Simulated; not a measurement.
# NbTe2 (1H sheet): Hubbard U and Hund's J by constrained RPA

Aim: U, U′ and J for the Nb d shell of NbTe2 (1H sheet).

Calculated with an electronic-structure code; non-magnetic PBE, then constrained RPA, plane waves, PAW.

## Step 1: The starting structure

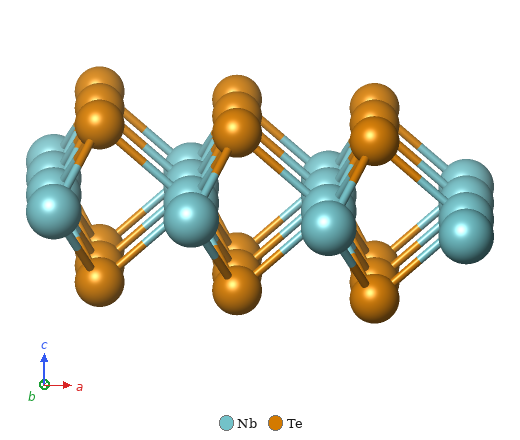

The starting structure, seen nearly edge on (niobium teal, tellurium orange). 3×3×1 cells are drawn. Bonds to atoms that aren't drawn are left out. Some periodic images of atoms are drawn too.

The cell holds 3 atoms: 1 Nb and 2 Te. Cell: a = 3.693 Å, b = 3.693 Å, c = 31.232 Å, α = 90.0°, β = 90.0°, γ = 120.0°. Vacuum lies along c.

The structure was relaxed with PBE. The structure was generated from a model, not taken from a measurement. The runs that relaxed it are not among those shown. The program's search for lower electronic states was switched off, so nothing shows that the state found is the lowest. Spin-orbit coupling is left out unless a step names it. The default PAW set here is soft_2. Its files were made with PBE. The Coulomb interaction is cut off across the vacuum.

## Step 2: PBE bands and orbital weights

This step: DFT, PBE, plane waves, PAW.

input.yaml

```yaml
crystal:
  lattice:
    - [-3.19787936, 1.84629651, 0.0]
    - [0.0, -3.69259302, 0.0]
    - [0.0, 0.0, 31.23161672]
  atoms:
    - { symbol: Nb, position: [0.0, 0.0, 0.3096908754] }
    - { symbol: Te, position: [0.3333333333, 0.6666666667, 0.3686918596] }
    - { symbol: Te, position: [0.3333333333, 0.6666666667, 0.2506898912] }
  periodic: [true, true, false]
kpoints:
  mp_grid: { grid: [6, 6, 1] }
  band_path:
    path:
      - [0.0, 0.0, 0.0]
      - [0.5, 0.0, 0.0]
      - [0.33333333, 0.33333333, 0.0]
      - [0.0, 0.0, 0.0]
    npoints: 10
hamiltonian:
  xc: pbe
scf:
  occupations: { method: gaussian, width: 0.08 }
  n_extra_bands: 19
  max_iter: 150
  lower_state_search: "off"
output:
  eigenvalues: true
  forces: true
  stress: true
  fatbands: true
  write_density: true
  write_potential: true
  elf: true
  volumetric_format: npy
```

Command:

```bash
$ dft run input.yaml --threads 4 --pin off --max-ram 14745MiB --backend cpu --events-out ev --progress --plain --runs-dir out
```

Numbers of over 12 decimals in the logs are rounded to 6 here.

Output:

```text
scf.n_extra_bands = 19 over 23 filled bands (N_el = 45.0): the run solves 42 bands
Engine: dft, aarch64-unknown-linux-gnu
Pseudopotentials: kind: paw
Pseudopotential: Nb, paw, valence charge 13, recommended cutoff 420 eV (normal), Nb.paw
Pseudopotential: Te, paw, valence charge 16, recommended cutoff 420 eV (normal), Te.paw
Functional definition: PBE
  parameter kappa = 0.804
  parameter beta = 0.066725
  exchange = pbe_x(kappa = kappa, mu = beta*pi^2/3)
  correlation = pbe_c(beta = beta)
Crystal: 3 atoms, lattice volume = 368.798 Å³
Basis set: ecut = 420 eV, 7245 PW (Γ), exchange–correlation on 50×50×432 points (8 copies of the dense FFT grid, shifted against one another)
Bands: 42, of which v1, the nominal top of the filled ones, is band 23 counted from 1 (22 counted from 0)
Symmetry: 12 space group operations
Space group: P-6m2 (ITA 187), of the structure as read, at distance tolerance 7.2e-5 Å
k-points: 7 of 36 (time reversal used)
Non-local potential: Nb, projectors of the file, l = 0: 3, l = 1: 2, l = 2: 2, l = 3: 1
Non-local potential: Te, projectors of the file, l = 0: 2, l = 1: 2, l = 2: 2, l = 3: 2
PAW form: soft (Blöchl's): semilocal exchange-correlation on the pseudo side does not see the compensation charge
PAW one-centre angular grid: Nb, 590 points (default); XC on 64 Gauss nodes
PAW one-centre angular grid: Te, 590 points (default); XC on 64 Gauss nodes
Initial density: superposition of atomic densities (neutral atoms: chi_scale 0, normalization atom), corrected by the library's trained network
Initial wavefunctions: pseudopotential atomic-orbital guess
Functional: x = pbe(κ = 0.804, μ = 0.219515), c = pbe(β = 0.066725)
SCF iter   1: F=—  HF=-18513.484447 eV  |F-HF|=—  |Δ(HF+E_count)|=         —  Δρ=2.69e-3  dr2=1.05e-1  ethr=1.77e-3  ⟨swp⟩=12.1  Hψ=2118  notcnv=0  defer=45
preconditioner: auto → LDOS  [insulator: Δε(μ)=0.141 eV  Ē_g=11.029 eV  σ=0.080 eV  W_gap=0.61  n_scr=18 (ndim 8)  ℏωp=8.0 eV  f_vac=0.752  D(μ)=4.01/eV (n_scr^D=12)  ε∞_Penn≈1.5  β→1.0]
SCF iter   2: F=—  HF=-18513.483289 eV  |F-HF|=—  |Δ(HF+E_count)|=   1.16e-3  Δρ=2.06e-3  dr2=1.21e-2  ethr=2.34e-4  ⟨swp⟩=2.9  Hψ=489  notcnv=0  defer=96
SCF iter   3: F=—  HF=-18513.481979 eV  |F-HF|=—  |Δ(HF+E_count)|=   1.31e-3  Δρ=6.05e-4  dr2=3.37e-3  ethr=2.69e-5  ⟨swp⟩=2.7  Hψ=337  notcnv=0  defer=96
SCF iter   4: F=—  HF=-18513.481643 eV  |F-HF|=—  |Δ(HF+E_count)|=   3.36e-4  Δρ=1.93e-4  dr2=5.16e-4  ethr=7.48e-6  ⟨swp⟩=2.4  Hψ=251  notcnv=0  defer=96
SCF iter   5: F=—  HF=-18513.481628 eV  |F-HF|=—  |Δ(HF+E_count)|=   1.56e-5  Δρ=4.99e-5  dr2=2.76e-5  ethr=1.15e-6  ⟨swp⟩=2.1  Hψ=284  notcnv=0  defer=96
SCF iter   6: F=—  HF=-18513.481722 eV  |F-HF|=—  |Δ(HF+E_count)|=   9.41e-5  Δρ=1.56e-5  dr2=8.87e-7  ethr=6.14e-8  ⟨swp⟩=3.9  Hψ=472  notcnv=0  defer=96
SCF iter   7: F=-18513.481722 eV  HF=-18513.481722 eV  |F-HF|=1.31e-7  |Δ(HF+E_count)|=   4.23e-7  Δρ=3.05e-6  dr2=4.50e-8  ethr=2.22e-10  ⟨swp⟩=33.1  Hψ=3854  notcnv=0
SCF 1 converged in 7 iterations: F = -18513.481722 eV  dr2 = 4.50e-8
  greatest PAW one-centre occupation: 0.998 electrons in one spin orbital (limit 2), on the Nb atom at site 0 (counted from 0), in its partial waves of l = 0
NSCF: frozen V_eff on 31 k-points
WARN: The input density's exchange-correlation potential varies sharply where the density is thin. Do not read a vacuum level from v_tot or v_xc, or from such a field of the output density. On a cell that repeats whose density bears no net charge and no dipole along the vacuum's axis use v_es (v_loc + v_h of the components); under efield.dipole_correction with no amplitude use v_es + v_field, which holds any external [...]
SCF converged after 7 iterations
Free energy (F): -18513.481722 eV
Harris-Foulkes:  -18513.481722 eV  (|F-HF|=1.31e-7)
Internal energy: -18513.467329 eV  (E = F + TS)
E sigma→0 (E₀):  -18513.474526 eV
Entropy (-TS):   -0.014394 eV (-4.798 meV/atom)
Fermi energy:    -4.961605 eV
--- Per-component energies (eV) ---
  E_band       = -1316.361353
  E_kinetic    = 753.711675
  E_local      = -95123.284273  (includes V_loc(G=0)·N_el)
  E_nonlocal   = -500.173803
  E_hartree    = 47420.833194
  E_xc         = -423.310507
  E_vxc        = -420.162252  (∫ρ·V_xc dr)
  E_paw        = -12398.659145  (= ΣΔE_a)
  E_vpaw       = -868.140657  (= ΣTr[D̂ρ^β])
  E_aug_tail   = -0.000344  (compensation charges beyond the density's cutoff)
  E_ewald      = 41757.415873
  E_smearing   = -0.014394  (= −TS)
  E_closure    = -0.000000  (closes the sum)
  Σ components = -18513.481722   (vs F -18513.481722, Δ=0.00e0)
--- Forces (eV/Å), atoms counted from 1 ---
  atom   1  Nb    -0.00000000    -0.00000000     0.00000000
  atom   2  Te     0.00000000    -0.00000000    -0.00552467
  atom   3  Te     0.00000000    -0.00000000     0.00552467
  max |Σ_I F_I| component: 2.54e-17 eV/Å
--- 2D stress c σ (N/m, compression-positive) ---
        0.022917       0.000000       0.000000
        0.000000       0.022917       0.000000
        0.000000       0.000000       0.000000
  P = ½ c Tr σ = 0.0229 N/m
--- Band table (eV; the first three rows and the last of 7) ---
  k-point 0: bands = [... 19 lower, -6.3067, -5.4706, -5.4706, -4.7701, -2.0740, -2.0740, -1.8225 (-1.8225°), -1.8225 (-1.8225°), ... 15 higher]
  k-point 1: bands = [... 19 lower, -6.0572, -5.9335, -5.6577, -4.9207, -2.8074, -2.5921, -2.3212, -1.6878, ... 15 higher]
  k-point 2: bands = [... 19 lower, -6.6188, -6.1691, -5.5583, -5.4214, -2.9636, -2.9141, -2.0462, -1.2459, ... 15 higher]
  k-point 6: bands = [... 19 lower, -7.6772, -7.4970, -6.3895, -4.5202, -3.3974, -2.4993, -2.0447, -0.7852, ... 15 higher]
  ° read free of the cell's end (the report's vacuum.weakly_bound_levels)
  °? not known for the slab's own: over its row's bound_up_to_ev there, or no deeper under its free states than its continued_xc_part_ev in size
```

Run time: 21 s. Hardware: 4 threads of Arm Neoverse V1, shared host; peak memory 0.83 GiB.

Electronic bands along the path, in eV, zero at the Fermi level:

```tsv
point	band 19	band 20	band 21	band 22	band 23	band 24	band 25	band 26
Γ	-1.35	-1.35	-0.51	-0.51	0.19	2.89	2.89	3.14
M	-3.00	-1.93	-1.32	-0.38	-0.37	1.95	2.30	3.42
K	-3.35	-2.72	-2.54	-1.43	0.44	1.56	2.46	2.92
Γ	-1.35	-1.35	-0.51	-0.51	0.19	2.89	2.89	3.14
```

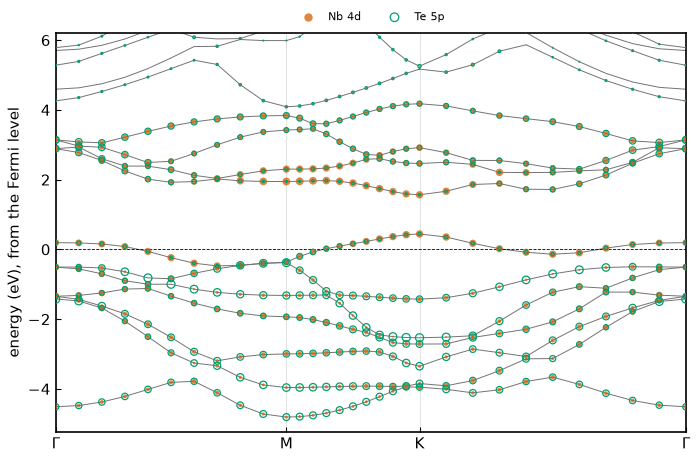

Electronic bands along the path; dots are coloured as in the legend, and their area grows with the weight.

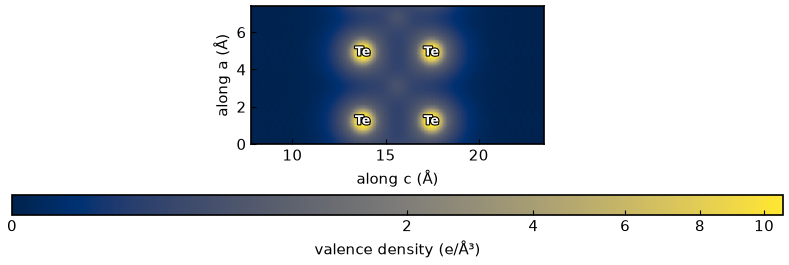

Valence density in the ca plane at fractional y = 0.667, with atoms of Te within 0.2 Å of it. It is the smooth field of the valence electrons, not physical close to the nuclei. The colour scale is stretched toward low values. The far vacuum is left out of the map.

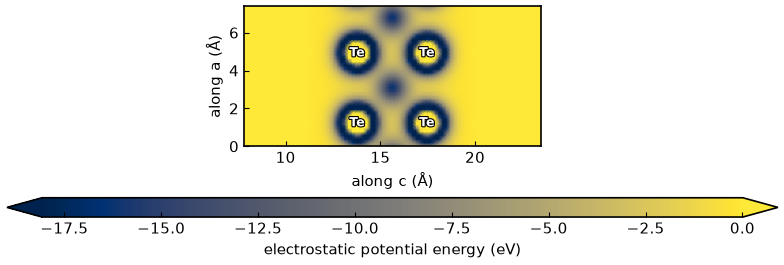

Electrostatic potential energy in the ca plane at fractional y = 0.667, with atoms of Te within 0.2 Å of it. With pseudopotentials it is smooth inside the atoms' cores, unlike the true potential. The far vacuum is left out of the map.

## Step 3: Constrained RPA: Nb d + anion p, bands v7 to c4, 6×6×1 mesh, medium accuracy

Constrained RPA screens the interaction with every transition except those inside the target bands, which a later many-body model would treat itself.

This step: constrained RPA on PBE, plane waves, PAW.

input.yaml, the sections that differ from step 2:

```yaml
kpoints:
  mp_grid: { grid: [6, 6, 1] }
output:
  crpa:
    kmesh: [6, 6, 1]
    target_bands: [v7, c4]
    projections: [{ species: Nb, l: d, shell: 4 }, { species: Te, l: p, shell: 5 }]
  local_orbitals:
    kmesh: [12, 12, 1]
    orbitals: [{ species: Nb, l: d, shell: 4 }, { species: Te, l: p, shell: 5 }]
    window: { bands: [v7, c4] }
    seedname: lo
# crystal, hamiltonian, scf: as in step 2
```

Output:

```text
[...]
Crystal: 3 atoms, lattice volume = 368.798 Å³
Basis set: ecut = 420 eV, 7245 PW (Γ)
Bands: 42, of which v1, the nominal top of the filled ones, is band 23 counted from 1 (22 counted from 0)
[... 1 set-up line as in the run before ...]
[...]
k-points: 7 of 36 (time reversal used)
[...]
SCF iter   1: F=—  HF=-18513.484549 eV  |F-HF|=—  |Δ(HF+E_count)|=         —  Δρ=2.69e-3  dr2=1.05e-1  ethr=1.77e-3  ⟨swp⟩=12.1  Hψ=2118  notcnv=0  defer=45
[...]
SCF iter   7: F=-18513.481711 eV  HF=-18513.481711 eV  |F-HF|=1.24e-7  |Δ(HF+E_count)|=   4.70e-7  Δρ=2.99e-6  dr2=4.23e-8  ethr=2.22e-10  ⟨swp⟩=22.9  Hψ=2577  notcnv=0
SCF 1 converged in 7 iterations: F = -18513.481711 eV  dr2 = 4.23e-8
[...]
NSCF: frozen V_eff on 22 k-points
[...]
cRPA screening: q 1/36
cRPA screening: q 2/36
cRPA screening: q 4/36 (q-point 3)
cRPA screening: q 6/36 (q-point 4)
cRPA screening: q 7/36
cRPA screening: q 11/36 (q-point 8)
cRPA screening: q 15/36 (q-point 9)
cRPA screening: q 19/36 (q-point 13)
cRPA screening: q 23/36 (q-point 14)
cRPA screening: q 27/36 (q-point 15)
cRPA screening: q 29/36 (q-point 18)
cRPA screening: q 31/36 (q-point 19)
cRPA screening: q 33/36 (q-point 20)
SCF converged after 7 iterations
Free energy (F): -18513.481711 eV
[...]
Internal energy: -18513.467317 eV  (E = F + TS)
E sigma→0 (E₀):  -18513.474514 eV
Entropy (-TS):   -0.014394 eV (-4.798 meV/atom)
Fermi energy:    -4.961551 eV
[...]
--- Band table (eV; the first three rows and the last of 7) ---
  k-point 0: bands = [... 19 lower, -6.3066, -5.4705, -5.4705, -4.7700, -2.0739, -2.0739, -1.8224, -1.8224, ... 15 higher]
  k-point 1: bands = [... 19 lower, -6.0571, -5.9335, -5.6576, -4.9207, -2.8074, -2.5920, -2.3211, -1.6878, ... 15 higher]
  k-point 2: bands = [... 19 lower, -6.6188, -6.1690, -5.5582, -5.4213, -2.9635, -2.9141, -2.0461, -1.2458, ... 15 higher]
  k-point 6: bands = [... 19 lower, -7.6772, -7.4969, -6.3895, -4.5201, -3.3974, -2.4993, -2.0447, -0.7852, ... 15 higher]
  the weakly bound empty levels are not read free of the cell's end (no_gap_told)
--- cRPA (band scheme, projected local orbitals): target bands 17..27 (1-based), 11 Wannier function(s), 6×6×1 mesh, 54 bands' worth read of 59 solved, ecut_chi 136.0 eV, v(q+G=0) probe_charge, pair densities all_electron ---
  bands read: the sum over 54 bands ends inside a degenerate multiplet in 1 slot, whose members it reads at an even weight; the widest, k=0: bands 54 to 55 (counted from 1) at 1/2 each
  χ-basis size per q: N_G = 1274..1367
  window electrons = 13.0000, filled by tetrahedron_uncorrected; constrained ε̄⁻¹(q = 0, 0) head = 0.793466; min gauge Gram eig = 0.6665
  Kanamori averages over each shell's own Wannier functions (sites counted from 0, functions from 1):
  Each shell's averages of U are screened by what lies outside the whole window alone: parameters of one model of all the shells.
    Site 0, 4D, 5 of 5 d orbitals (Wannier functions 1, 2, 3, 4, 5; wannier90's mr 1, 2, 3, 4, 5):
      screened: U = 5.8416 eV, U' = 5.1849 eV, J = 0.3393 eV
      screened, to within: U = 1.6e-2 eV, U' = 1.5e-2 eV, J = 5.5e-4 eV
      bare: V = 12.0120 eV, V' = 11.1412 eV, J = 0.4497 eV
    Site 1, 5P, 3 of 3 p orbitals (Wannier functions 6, 7, 8; wannier90's mr 1, 2, 3):
      screened: U = 5.1742 eV, U' = 4.4961 eV, J = 0.3563 eV
      screened, to within: U = 1.7e-2 eV, U' = 1.7e-2 eV, J = 5.8e-4 eV
      bare: V = 9.5711 eV, V' = 8.4991 eV, J = 0.5634 eV
    Site 2, 5P, 3 of 3 p orbitals (Wannier functions 9, 10, 11; wannier90's mr 1, 2, 3):
      screened: U = 5.1742 eV, U' = 4.4961 eV, J = 0.3563 eV
      screened, to within: U = 1.7e-2 eV, U' = 1.7e-2 eV, J = 5.8e-4 eV
      bare: V = 9.5711 eV, V' = 8.4991 eV, J = 0.5634 eV
  Hermiticity witness max|P − P†| over intra, direct and exchange elements: 9.77e-15 eV (screened), 1.78e-15 eV (bare)
  Reality witness max|Im| over intra, direct and exchange elements: 5.60e-13 eV (screened), 2.33e-13 eV (bare)
```

Run time: 22 min. Hardware: 4 threads; peak memory 2.5 GiB.

Numbers from this step:

| Property | Result |
| --- | --- |
| U | 5.842 eV |
| U prime (inter-orbital) | 5.185 eV |
| J | 0.3393 eV |
| bare V | 12.01 eV |
| bare J | 0.4497 eV |
| stated bound on U | 0.01500 eV |
| U over bare V | 0.4863 |
| electrons in the window | 13.00 |
| head of the constrained inverse dielectric matrix | 0.7935 |
| least eigenvalue of the projection's overlap | 0.6665 |
| target functions | 11 |
| bands in the sums | 54 |
| r.m.s. miss of the model bands | 0.001078 eV |
| width of the target bands | 8.986 eV |
| weight of the projected orbitals in the window | 0.9364 |

On the Nb d shell, screening brings the on-site interaction from 12.0 eV down to U = 5.84 eV.

Kanamori averages over each shell's functions. Crpa shells, by row:

```tsv
site	element	shell	orbitals	U (eV)	U' (eV)	J (eV)	bare V (eV)	bare V' (eV)	bare J (eV)	bound on U (eV)
1	Nb	4D	5	5.842	5.185	0.3393	12.01	11.14	0.4497	0.015
2	Te	5P	3	5.174	4.496	0.3563	9.571	8.499	0.5634	0.01606
3	Te	5P	3	5.174	4.496	0.3563	9.571	8.499	0.5634	0.01606
```

Projected local orbitals of the target window. Electronic bands along the path, in eV, zero at the Fermi level; # counts the bands kept:

```tsv
point	#3	#4	#5	#6	#7	#8	#9	#10
Γ	-1.35	-1.35	-0.51	-0.51	0.19	2.89	2.89	3.14
M	-3.00	-1.93	-1.32	-0.38	-0.37	1.95	2.30	3.42
K	-3.35	-2.72	-2.54	-1.43	0.44	1.56	2.46	2.92
Γ	-1.35	-1.35	-0.51	-0.51	0.19	2.89	2.89	3.14
```

The same for Kohn-Sham, solved directly:

```tsv
point	#3	#4	#5	#6	#7	#8	#9	#10
Γ	-1.35	-1.35	-0.51	-0.51	0.19	2.89	2.89	3.14
M	-3.00	-1.93	-1.32	-0.38	-0.37	1.95	2.30	3.42
K	-3.35	-2.72	-2.54	-1.43	0.44	1.56	2.46	2.92
Γ	-1.35	-1.35	-0.51	-0.51	0.19	2.89	2.89	3.14
```

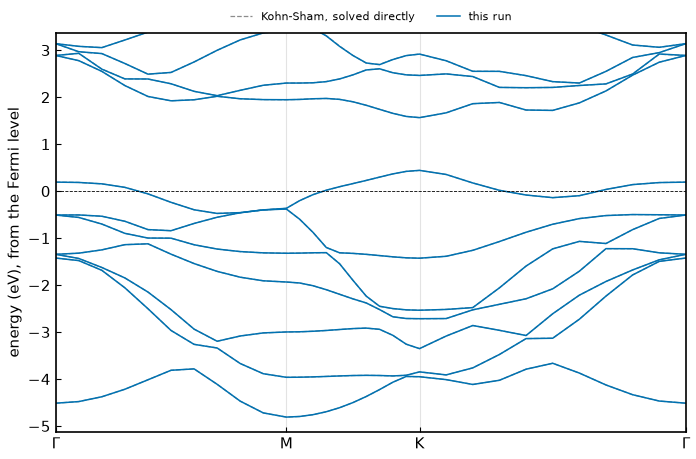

Electronic bands along the path; dashed: Kohn-Sham, solved directly.

Onsite levels, by row:

```tsv
orbital	level less Fermi level (eV)
Nb1 dz2	0.1484
Nb1 dxz	0.8415
Nb1 dyz	0.8415
Nb1 dx2-y2	0.2986
Nb1 dxy	0.2986
Te2 pz	-1.235
Te2 px	-0.938
Te2 py	-0.938
Te3 pz	-1.235
Te3 px	-0.938
Te3 py	-0.938
```

Largest distinct elements between sites. Hoppings, by row:

```tsv
from	to	cell	distance (Å)	t (eV)
Nb1 dxz	Te3 px	-1 -1 0	2.818	-1.195
Te2 pz	Te3 pz	0 0 0	3.685	1.052
Te2 py	Te2 py	0 1 0	3.693	0.9017
Te3 pz	Nb1 dxz	1 1 0	2.818	0.818
Nb1 dyz	Te3 py	0 -1 0	2.818	-0.7873
Nb1 dxy	Te2 py	-1 -1 0	2.818	-0.7805
Te2 pz	Nb1 dyz	0 1 0	2.818	0.7084
Te2 px	Nb1 dyz	0 0 0	2.818	0.7066
Nb1 dx2-y2	Te2 px	0 -1 0	2.818	0.6786
Te2 px	Te2 px	-1 -1 0	3.693	0.6621
Te2 px	Nb1 dz2	1 1 0	2.818	0.5571
Nb1 dx2-y2	Te3 pz	-1 -1 0	2.818	-0.5317
```

## Step 4: Summary of results

| Item | Value |
| --- | --- |
| Nb d + anion p | U 5.84 eV, U′ 5.18 eV, J 0.34 eV, bare V 12.0 eV |
| method | constrained RPA on non-magnetic PBE, 6×6×1 mesh, static; search for lower states off |

In words: For Nb d + anion p, screening cuts the on-site interaction from 12.01 eV to 5.84 eV (49 %), while J goes only from 0.45 eV to 0.34 eV: the monopole is screened far more than the multipoles. U − 2J differs from U′ by −0.02 eV, so the Kanamori relation holds well. The parent state is non-magnetic and the interaction static (zero frequency); U depends on the window and the orbitals, so it belongs to this model alone. The bands cross the Fermi level under this constraint, which need not be the crystal's state: magnetic order, correlation or a lattice distortion may open a gap. A window that holds the anion p bands defines a model with explicit ligands; its U belongs to that model and is not the U of DFT+U.

[Paths, hosts, dates, memory and timing lines, banners, echoed tables and standing remarks are left out of the program output.]

[Logs are printed without paths, hosts, clocks, repeated set-up lines and the standing remarks that a program may print on its own settings, such as how far it seeks lower states.]

[Runs of the session that timed out or met a known fault of the program may be left out.]

[Hosts, paths, dates, database ids (printed as entryN), source tags and the programs' standing remarks are cut or masked in the printed files.]
